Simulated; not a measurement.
**CH4O2Si: molecular dynamics (part 2 of 3)**

Continued. System: CH4O2Si. Method: RKS B3LYP/def2-SVP. It belongs to a series of runs on one base structure; here: dynamics from the highest image of the converged band.

Geometry of the input (Å):
```
O  -1.2583  1.1704  -0.6507
Si 0.0075  0.6166  0.2524
C  0.2464  -1.1143  0.8093
O  1.1862  -0.2255  -0.6611
H  -1.6760  0.5678  -1.2783
H  0.4466  1.7787  1.0422
H  -0.4169  -1.8438  0.3059
H  1.4644  -0.9498  0.1803
```

### Output, continued
```
md step   104: t =    52.00 fs  T =  2464.6 K  F+E_penalty+E_count = -13067.15695034 eV  E_kin = 1.911443 eV  conserved = -13065.24550764 eV  (26 SCF iters)
md step   105: t =    52.50 fs  T =  2535.7 K  F+E_penalty+E_count = -13067.21106027 eV  E_kin = 1.966614 eV  conserved = -13065.24444646 eV  (26 SCF iters)
md step   106: t =    53.00 fs  T =  2564.9 K  F+E_penalty+E_count = -13067.23242441 eV  E_kin = 1.989221 eV  conserved = -13065.24320308 eV  (26 SCF iters)
md step   107: t =    53.50 fs  T =  2574.6 K  F+E_penalty+E_count = -13067.23953188 eV  E_kin = 1.996757 eV  conserved = -13065.24277483 eV  (26 SCF iters)
md step   108: t =    54.00 fs  T =  2573.1 K  F+E_penalty+E_count = -13067.23894114 eV  E_kin = 1.995577 eV  conserved = -13065.24336384 eV  (26 SCF iters)
md step   109: t =    54.50 fs  T =  2550.7 K  F+E_penalty+E_count = -13067.22245586 eV  E_kin = 1.978186 eV  conserved = -13065.24426972 eV  (26 SCF iters)
md step   110: t =    55.00 fs  T =  2491.4 K  F+E_penalty+E_count = -13067.17688497 eV  E_kin = 1.932205 eV  conserved = -13065.24468029 eV  (26 SCF iters)
md step   111: t =    55.50 fs  T =  2387.3 K  F+E_penalty+E_count = -13067.09581164 eV  E_kin = 1.851501 eV  conserved = -13065.24431073 eV  (26 SCF iters)
md step   112: t =    56.00 fs  T =  2244.7 K  F+E_penalty+E_count = -13066.98424955 eV  E_kin = 1.740876 eV  conserved = -13065.24337363 eV  (26 SCF iters)
md step   113: t =    56.50 fs  T =  2080.8 K  F+E_penalty+E_count = -13066.85600045 eV  E_kin = 1.613753 eV  conserved = -13065.24224754 eV  (26 SCF iters)
md step   114: t =    57.00 fs  T =  1917.2 K  F+E_penalty+E_count = -13066.72817246 eV  E_kin = 1.486924 eV  conserved = -13065.24124852 eV  (26 SCF iters)
md step   115: t =    57.50 fs  T =  1773.9 K  F+E_penalty+E_count = -13066.61630669 eV  E_kin = 1.375733 eV  conserved = -13065.24057410 eV  (26 SCF iters)
md step   116: t =    58.00 fs  T =  1664.4 K  F+E_penalty+E_count = -13066.53117026 eV  E_kin = 1.290837 eV  conserved = -13065.24033324 eV  (26 SCF iters)
md step   117: t =    58.50 fs  T =  1594.1 K  F+E_penalty+E_count = -13066.47692230 eV  E_kin = 1.236335 eV  conserved = -13065.24058684 eV  (26 SCF iters)
md step   118: t =    59.00 fs  T =  1558.5 K  F+E_penalty+E_count = -13066.45011113 eV  E_kin = 1.208741 eV  conserved = -13065.24137009 eV  (26 SCF iters)
md step   119: t =    59.50 fs  T =  1542.9 K  F+E_penalty+E_count = -13066.43929616 eV  E_kin = 1.196643 eV  conserved = -13065.24265273 eV  (26 SCF iters)
md step   120: t =    60.00 fs  T =  1523.7 K  F+E_penalty+E_count = -13066.42595641 eV  E_kin = 1.181742 eV  conserved = -13065.24421395 eV  (26 SCF iters)
md step   121: t =    60.50 fs  T =  1473.8 K  F+E_penalty+E_count = -13066.38848553 eV  E_kin = 1.143002 eV  conserved = -13065.24548335 eV  (27 SCF iters)
md step   122: t =    61.00 fs  T =  1374.2 K  F+E_penalty+E_count = -13066.31130736 eV  E_kin = 1.065743 eV  conserved = -13065.24556474 eV  (27 SCF iters)
md step   123: t =    61.50 fs  T =  1230.3 K  F+E_penalty+E_count = -13066.19802640 eV  E_kin = 0.954198 eV  conserved = -13065.24382853 eV  (27 SCF iters)
md step   124: t =    62.00 fs  T =  1080.7 K  F+E_penalty+E_count = -13066.07920210 eV  E_kin = 0.838159 eV  conserved = -13065.24104347 eV  (27 SCF iters)
md step   125: t =    62.50 fs  T =   980.1 K  F+E_penalty+E_count = -13065.99955812 eV  E_kin = 0.760155 eV  conserved = -13065.23940287 eV  (27 SCF iters)
md step   126: t =    63.00 fs  T =   963.1 K  F+E_penalty+E_count = -13065.98695201 eV  E_kin = 0.746964 eV  conserved = -13065.23998793 eV  (27 SCF iters)
md step   127: t =    63.50 fs  T =  1027.4 K  F+E_penalty+E_count = -13066.03790276 eV  E_kin = 0.796810 eV  conserved = -13065.24109259 eV  (26 SCF iters)
md step   128: t =    64.00 fs  T =  1158.4 K  F+E_penalty+E_count = -13066.13959354 eV  E_kin = 0.898392 eV  conserved = -13065.24120200 eV  (26 SCF iters)
md step   129: t =    64.50 fs  T =  1350.6 K  F+E_penalty+E_count = -13066.28910197 eV  E_kin = 1.047456 eV  conserved = -13065.24164569 eV  (26 SCF iters)
md step   130: t =    65.00 fs  T =  1589.2 K  F+E_penalty+E_count = -13066.47637080 eV  E_kin = 1.232501 eV  conserved = -13065.24386937 eV  (26 SCF iters)
md step   131: t =    65.50 fs  T =  1829.7 K  F+E_penalty+E_count = -13066.66567222 eV  E_kin = 1.419025 eV  conserved = -13065.24664748 eV  (26 SCF iters)
md step   132: t =    66.00 fs  T =  2017.0 K  F+E_penalty+E_count = -13066.81226686 eV  E_kin = 1.564334 eV  conserved = -13065.24793310 eV  (26 SCF iters)
md step   133: t =    66.50 fs  T =  2120.4 K  F+E_penalty+E_count = -13066.89174778 eV  E_kin = 1.644481 eV  conserved = -13065.24726630 eV  (26 SCF iters)
md step   134: t =    67.00 fs  T =  2144.5 K  F+E_penalty+E_count = -13066.90874168 eV  E_kin = 1.663223 eV  conserved = -13065.24551848 eV  (26 SCF iters)
md step   135: t =    67.50 fs  T =  2117.4 K  F+E_penalty+E_count = -13066.88579844 eV  E_kin = 1.642144 eV  conserved = -13065.24365443 eV  (26 SCF iters)
md step   136: t =    68.00 fs  T =  2072.1 K  F+E_penalty+E_count = -13066.84922150 eV  E_kin = 1.607043 eV  conserved = -13065.24217830 eV  (26 SCF iters)
md step   137: t =    68.50 fs  T =  2036.8 K  F+E_penalty+E_count = -13066.82083460 eV  E_kin = 1.579636 eV  conserved = -13065.24119878 eV  (26 SCF iters)
md step   138: t =    69.00 fs  T =  2030.8 K  F+E_penalty+E_count = -13066.81561340 eV  E_kin = 1.574972 eV  conserved = -13065.24064156 eV  (26 SCF iters)
md step   139: t =    69.50 fs  T =  2065.5 K  F+E_penalty+E_count = -13066.84230170 eV  E_kin = 1.601894 eV  conserved = -13065.24040788 eV  (26 SCF iters)
md step   140: t =    70.00 fs  T =  2145.7 K  F+E_penalty+E_count = -13066.90460617 eV  E_kin = 1.664149 eV  conserved = -13065.24045735 eV  (26 SCF iters)
md step   141: t =    70.50 fs  T =  2270.4 K  F+E_penalty+E_count = -13067.00165876 eV  E_kin = 1.760833 eV  conserved = -13065.24082533 eV  (27 SCF iters)
md step   142: t =    71.00 fs  T =  2431.6 K  F+E_penalty+E_count = -13067.12743257 eV  E_kin = 1.885839 eV  conserved = -13065.24159321 eV  (26 SCF iters)
md step   143: t =    71.50 fs  T =  2613.2 K  F+E_penalty+E_count = -13067.26955797 eV  E_kin = 2.026728 eV  conserved = -13065.24283044 eV  (26 SCF iters)
md step   144: t =    72.00 fs  T =  2790.1 K  F+E_penalty+E_count = -13067.40840342 eV  E_kin = 2.163867 eV  conserved = -13065.24453674 eV  (26 SCF iters)
md step   145: t =    72.50 fs  T =  2927.9 K  F+E_penalty+E_count = -13067.51733540 eV  E_kin = 2.270760 eV  conserved = -13065.24657533 eV  (26 SCF iters)
md step   146: t =    73.00 fs  T =  2987.0 K  F+E_penalty+E_count = -13067.56520302 eV  E_kin = 2.316633 eV  conserved = -13065.24856975 eV  (26 SCF iters)
md step   147: t =    73.50 fs  T =  2930.5 K  F+E_penalty+E_count = -13067.52255205 eV  E_kin = 2.272768 eV  conserved = -13065.24978380 eV  (26 SCF iters)
md step   148: t =    74.00 fs  T =  2738.5 K  F+E_penalty+E_count = -13067.37305430 eV  E_kin = 2.123881 eV  conserved = -13065.24917329 eV  (25 SCF iters)
md step   149: t =    74.50 fs  T =  2427.7 K  F+E_penalty+E_count = -13067.12879275 eV  E_kin = 1.882841 eV  conserved = -13065.24595192 eV  (26 SCF iters)
md step   150: t =    75.00 fs  T =  2062.6 K  F+E_penalty+E_count = -13066.84043158 eV  E_kin = 1.599664 eV  conserved = -13065.24076717 eV  (26 SCF iters)
md step   151: t =    75.50 fs  T =  1740.0 K  F+E_penalty+E_count = -13066.58577490 eV  E_kin = 1.349440 eV  conserved = -13065.23633484 eV  (26 SCF iters)
md step   152: t =    76.00 fs  T =  1539.9 K  F+E_penalty+E_count = -13066.42991025 eV  E_kin = 1.194278 eV  conserved = -13065.23563213 eV  (26 SCF iters)
md step   153: t =    76.50 fs  T =  1475.9 K  F+E_penalty+E_count = -13066.38343532 eV  E_kin = 1.144659 eV  conserved = -13065.23877667 eV  (27 SCF iters)
md step   154: t =    77.00 fs  T =  1492.4 K  F+E_penalty+E_count = -13066.40041166 eV  E_kin = 1.157460 eV  conserved = -13065.24295122 eV  (27 SCF iters)
md step   155: t =    77.50 fs  T =  1510.9 K  F+E_penalty+E_count = -13066.41729594 eV  E_kin = 1.171818 eV  conserved = -13065.24547842 eV  (27 SCF iters)
md step   156: t =    78.00 fs  T =  1478.3 K  F+E_penalty+E_count = -13066.39220805 eV  E_kin = 1.146516 eV  conserved = -13065.24569233 eV  (27 SCF iters)
md step   157: t =    78.50 fs  T =  1383.2 K  F+E_penalty+E_count = -13066.31706782 eV  E_kin = 1.072716 eV  conserved = -13065.24435171 eV  (27 SCF iters)
md step   158: t =    79.00 fs  T =  1245.3 K  F+E_penalty+E_count = -13066.20827155 eV  E_kin = 0.965793 eV  conserved = -13065.24247878 eV  (26 SCF iters)
md step   159: t =    79.50 fs  T =  1097.5 K  F+E_penalty+E_count = -13066.09194792 eV  E_kin = 0.851167 eV  conserved = -13065.24078090 eV  (27 SCF iters)
md step   160: t =    80.00 fs  T =   971.4 K  F+E_penalty+E_count = -13065.99297145 eV  E_kin = 0.753396 eV  conserved = -13065.23957511 eV  (27 SCF iters)
md step   161: t =    80.50 fs  T =   890.6 K  F+E_penalty+E_count = -13065.92958574 eV  E_kin = 0.690686 eV  conserved = -13065.23889937 eV  (27 SCF iters)
md step   162: t =    81.00 fs  T =   868.6 K  F+E_penalty+E_count = -13065.91230455 eV  E_kin = 0.673647 eV  conserved = -13065.23865775 eV  (26 SCF iters)
md step   163: t =    81.50 fs  T =   910.7 K  F+E_penalty+E_count = -13065.94501789 eV  E_kin = 0.706280 eV  conserved = -13065.23873790 eV  (27 SCF iters)
md step   164: t =    82.00 fs  T =  1015.4 K  F+E_penalty+E_count = -13066.02653604 eV  E_kin = 0.787465 eV  conserved = -13065.23907120 eV  (27 SCF iters)
md step   165: t =    82.50 fs  T =  1175.9 K  F+E_penalty+E_count = -13066.15160321 eV  E_kin = 0.911967 eV  conserved = -13065.23963574 eV  (26 SCF iters)
md step   166: t =    83.00 fs  T =  1380.7 K  F+E_penalty+E_count = -13066.31126891 eV  E_kin = 1.070844 eV  conserved = -13065.24042538 eV  (26 SCF iters)
md step   167: t =    83.50 fs  T =  1613.8 K  F+E_penalty+E_count = -13066.49304135 eV  E_kin = 1.251627 eV  conserved = -13065.24141418 eV  (26 SCF iters)
md step   168: t =    84.00 fs  T =  1855.2 K  F+E_penalty+E_count = -13066.68133612 eV  E_kin = 1.438799 eV  conserved = -13065.24253690 eV  (26 SCF iters)
md step   169: t =    84.50 fs  T =  2082.2 K  F+E_penalty+E_count = -13066.85851805 eV  E_kin = 1.614832 eV  conserved = -13065.24368557 eV  (26 SCF iters)
md step   170: t =    85.00 fs  T =  2271.8 K  F+E_penalty+E_count = -13067.00662220 eV  E_kin = 1.761929 eV  conserved = -13065.24469323 eV  (26 SCF iters)
md step   171: t =    85.50 fs  T =  2404.4 K  F+E_penalty+E_count = -13067.11002220 eV  E_kin = 1.864748 eV  conserved = -13065.24527385 eV  (26 SCF iters)
md step   172: t =    86.00 fs  T =  2469.0 K  F+E_penalty+E_count = -13067.15983188 eV  E_kin = 1.914842 eV  conserved = -13065.24499010 eV  (26 SCF iters)
md step   173: t =    86.50 fs  T =  2471.2 K  F+E_penalty+E_count = -13067.16009728 eV  E_kin = 1.916565 eV  conserved = -13065.24353248 eV  (26 SCF iters)
md step   174: t =    87.00 fs  T =  2437.1 K  F+E_penalty+E_count = -13067.13148679 eV  E_kin = 1.890097 eV  conserved = -13065.24138931 eV  (26 SCF iters)
md step   175: t =    87.50 fs  T =  2403.0 K  F+E_penalty+E_count = -13067.10371825 eV  E_kin = 1.863679 eV  conserved = -13065.24003964 eV  (25 SCF iters)
md step   176: t =    88.00 fs  T =  2391.4 K  F+E_penalty+E_count = -13067.09533653 eV  E_kin = 1.854665 eV  conserved = -13065.24067119 eV  (26 SCF iters)
md step   177: t =    88.50 fs  T =  2392.3 K  F+E_penalty+E_count = -13067.09806754 eV  E_kin = 1.855340 eV  conserved = -13065.24272798 eV  (26 SCF iters)
md step   178: t =    89.00 fs  T =  2371.9 K  F+E_penalty+E_count = -13067.08406473 eV  E_kin = 1.839537 eV  conserved = -13065.24452773 eV  (26 SCF iters)
md step   179: t =    89.50 fs  T =  2299.5 K  F+E_penalty+E_count = -13067.02837521 eV  E_kin = 1.783376 eV  conserved = -13065.24499916 eV  (26 SCF iters)
md step   180: t =    90.00 fs  T =  2166.1 K  F+E_penalty+E_count = -13066.92417902 eV  E_kin = 1.679944 eV  conserved = -13065.24423512 eV  (26 SCF iters)
md step   181: t =    90.50 fs  T =  1985.0 K  F+E_penalty+E_count = -13066.78238776 eV  E_kin = 1.539511 eV  conserved = -13065.24287707 eV  (26 SCF iters)
md step   182: t =    91.00 fs  T =  1781.3 K  F+E_penalty+E_count = -13066.62299054 eV  E_kin = 1.381495 eV  conserved = -13065.24149558 eV  (27 SCF iters)
md step   183: t =    91.50 fs  T =  1581.2 K  F+E_penalty+E_count = -13066.46674877 eV  E_kin = 1.226350 eV  conserved = -13065.24039915 eV  (27 SCF iters)
md step   184: t =    92.00 fs  T =  1406.4 K  F+E_penalty+E_count = -13066.33041018 eV  E_kin = 1.090725 eV  conserved = -13065.23968472 eV  (27 SCF iters)
md step   185: t =    92.50 fs  T =  1270.9 K  F+E_penalty+E_count = -13066.22501940 eV  E_kin = 0.985688 eV  conserved = -13065.23933144 eV  (30 SCF iters)
md step   186: t =    93.00 fs  T =  1182.1 K  F+E_penalty+E_count = -13066.15606591 eV  E_kin = 0.916801 eV  conserved = -13065.23926540 eV  (30 SCF iters)
md step   187: t =    93.50 fs  T =  1141.3 K  F+E_penalty+E_count = -13066.12454991 eV  E_kin = 0.885161 eV  conserved = -13065.23938870 eV  (31 SCF iters)
md step   188: t =    94.00 fs  T =  1146.2 K  F+E_penalty+E_count = -13066.12850398 eV  E_kin = 0.888911 eV  conserved = -13065.23959258 eV  (30 SCF iters)
md step   189: t =    94.50 fs  T =  1192.6 K  F+E_penalty+E_count = -13066.16469521 eV  E_kin = 0.924912 eV  conserved = -13065.23978324 eV  (30 SCF iters)
md step   190: t =    95.00 fs  T =  1276.7 K  F+E_penalty+E_count = -13066.23009325 eV  E_kin = 0.990169 eV  conserved = -13065.23992437 eV  (30 SCF iters)
md step   191: t =    95.50 fs  T =  1395.5 K  F+E_penalty+E_count = -13066.32241487 eV  E_kin = 1.082325 eV  conserved = -13065.24009034 eV  (29 SCF iters)
md step   192: t =    96.00 fs  T =  1545.3 K  F+E_penalty+E_count = -13066.43897617 eV  E_kin = 1.198502 eV  conserved = -13065.24047429 eV  (29 SCF iters)
md step   193: t =    96.50 fs  T =  1718.2 K  F+E_penalty+E_count = -13066.57382265 eV  E_kin = 1.332548 eV  conserved = -13065.24127416 eV  (26 SCF iters)
md step   194: t =    97.00 fs  T =  1898.6 K  F+E_penalty+E_count = -13066.71490327 eV  E_kin = 1.472464 eV  conserved = -13065.24243925 eV  (26 SCF iters)
md step   195: t =    97.50 fs  T =  2065.0 K  F+E_penalty+E_count = -13066.84493767 eV  E_kin = 1.601502 eV  conserved = -13065.24343586 eV  (26 SCF iters)
md step   196: t =    98.00 fs  T =  2199.4 K  F+E_penalty+E_count = -13066.94910701 eV  E_kin = 1.705735 eV  conserved = -13065.24337246 eV  (26 SCF iters)
md step   197: t =    98.50 fs  T =  2302.1 K  F+E_penalty+E_count = -13067.02724687 eV  E_kin = 1.785428 eV  conserved = -13065.24181911 eV  (26 SCF iters)
md step   198: t =    99.00 fs  T =  2397.3 K  F+E_penalty+E_count = -13067.09905495 eV  E_kin = 1.859223 eV  conserved = -13065.23983204 eV  (26 SCF iters)
md step   199: t =    99.50 fs  T =  2514.3 K  F+E_penalty+E_count = -13067.18953546 eV  E_kin = 1.950024 eV  conserved = -13065.23951185 eV  (26 SCF iters)
these checks for a lower state are left out or cut short: starts, cluster_reference, orbital_swaps, neighbouring_geometries, increment
835 factors; integrals over basis functions are off by at most 5.6e-4 eV
mean field -13067.30190679 eV, -480.2144877392 hartree, gradient 3.7e-5 eV, S^2 0.000000; 0 other end points of the search recorded, 0 dependent functions left out
the calculation of the forces begins
reference -13067.30211459 eV, -480.2144953755 hartree; 20, 20 occupied and 60, 60 virtual orbitals, 835 factors
835 factors; integrals over basis functions are off by at most 5.6e-4 eV
mean field -13067.30190679 eV, -480.2144877392 hartree, gradient 3.7e-5 eV, S^2 0.000000; 1 other end points of the search recorded, 0 dependent functions left out
the calculation of the forces begins
reference -13067.30211459 eV, -480.2144953755 hartree; 20, 20 occupied and 60, 60 virtual orbitals, 835 factors
md step   200: t =   100.00 fs  T =  2656.5 K  F+E_penalty+E_count = -13067.30190679 eV  E_kin = 2.060258 eV  conserved = -13065.24164922 eV  (26 SCF iters)
```

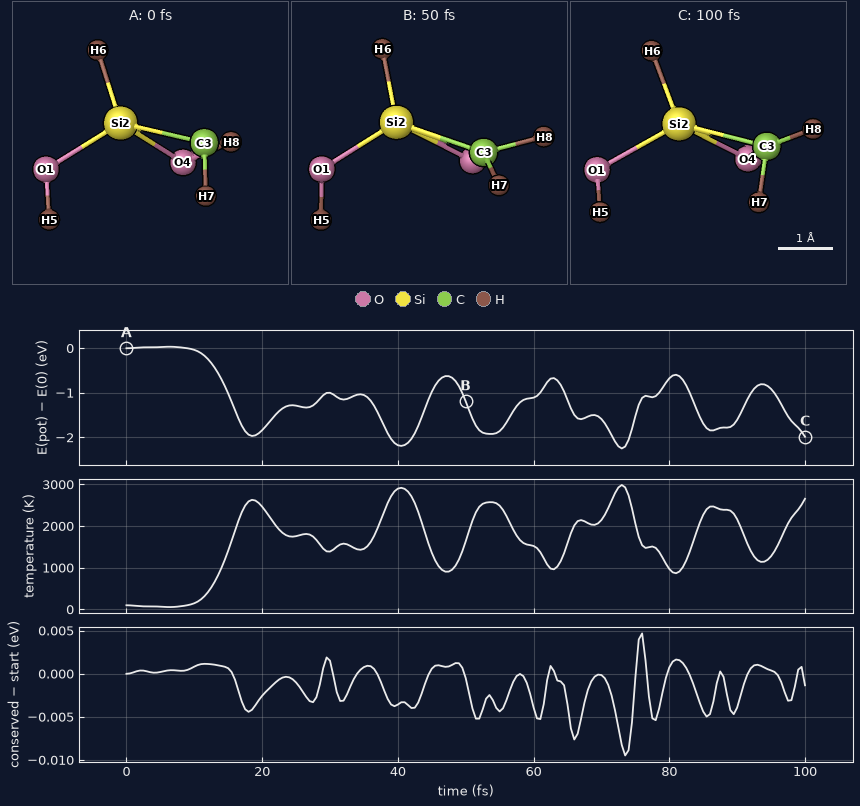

**Figure 1.** Frames of the molecular dynamics (ball-and-stick, seen at a tilt) above the curves, on which the letters mark them. The trajectory kept here has 201 frames over 100 fs. The temperature starts at 100 K, ranges from 57 to 2987 K and averages 1876 K over the second half. The potential energy ends 1.984 eV below its first value. The conserved quantity stays within 0.014 eV. After an unweighted best fit of the last frame on the first, the root-mean-square displacement is 0.57 Å, and H8 has moved furthest (1.23 Å).

```
Total energy: -13067.30211459 eV, -480.2144953755 hartree
Atom 0 at    -1.378006     1.263768    -0.660996 Å, force     1.435355    -1.880479     1.185169 eV/Å
Atom 1 at     0.011328     0.625074     0.228136 Å, force    -1.284875     1.447471    -0.928377 eV/Å
Atom 2 at     0.473435    -1.076643     0.611125 Å, force    -3.251914     0.774702    -3.907606 eV/Å
Atom 3 at     1.190179    -0.325127    -0.536212 Å, force     0.179479     0.431328     1.305356 eV/Å
Atom 4 at    -2.029267     0.574510    -0.916685 Å, force     0.503843     0.509189    -0.002938 eV/Å
Atom 5 at     0.305356     1.793151     1.080599 Å, force     0.375826    -0.066387    -0.135434 eV/Å
Atom 6 at    -0.247389    -1.653965    -0.019284 Å, force     0.040485    -0.385646     0.733928 eV/Å
Atom 7 at     0.815711    -1.747186     1.324987 Å, force     2.001801    -0.830179     1.749901 eV/Å
Dipole moment:    -0.390494    -0.246364     0.261653 e Å
```

### Trajectory as extended XYZ (Å, eV, eV/Å), 25 of the 201 frames kept, from step=0 to step=200
```
8
Properties=species:S:1:pos:R:3:forces:R:3 step=0 time_fs=0.0 energy=-13065.31787 temperature=100.0
O    -1.2583    1.1704   -0.6507   -0.0064   0.0138   0.0022
Si    0.0075    0.6166    0.2524   -0.0004  -0.0123   0.0038
C     0.2464   -1.1143    0.8093    0.0081   0.0066  -0.0018
O     1.1862   -0.2255   -0.6611    0.0042  -0.0006  -0.0051
H    -1.6760    0.5678   -1.2783    0.0025  -0.0085  -0.0038
H     0.4466    1.7787    1.0422    0.0006   0.0009   0.0014
H    -0.4169   -1.8438    0.3059   -0.0049   0.0005  -0.0003
H     1.4644   -0.9498    0.1803   -0.0038  -0.0004   0.0036
8
Properties=species:S:1:pos:R:3:forces:R:3 step=8 time_fs=4.0 energy=-13065.29666 temperature=72.8
O    -1.2522    1.1629   -0.6521   -0.2420   0.2611  -0.0655
Si    0.0056    0.6315    0.2535    0.4043  -1.1821  -0.0137
C     0.2531   -1.1302    0.8148   -0.1226   0.2356  -0.5521
O     1.1785   -0.2277   -0.6638   -0.1739   0.2153   0.1054
H    -1.6566    0.5668   -1.2906   -0.0353  -0.0826  -0.0780
H     0.4340    1.7603    1.0618    0.1033   0.3253   0.1577
H    -0.4038   -1.8551    0.2722    0.1104   0.2345   0.2462
H     1.4441   -0.9912    0.1753   -0.0443  -0.0071   0.1999
```

The B3LYP/def2-SVP dynamics run behind this (8 atoms in its input) took 8.1 min on one thread of Arm Neoverse V1, with a peak memory of 0.14 GiB. Command: `dft run input.yaml --threads 1 --pin off --max-ram 2048MiB --backend cpu --events-out ev --progress --plain --runs-dir out`. The host was shared, and the program was a development build.
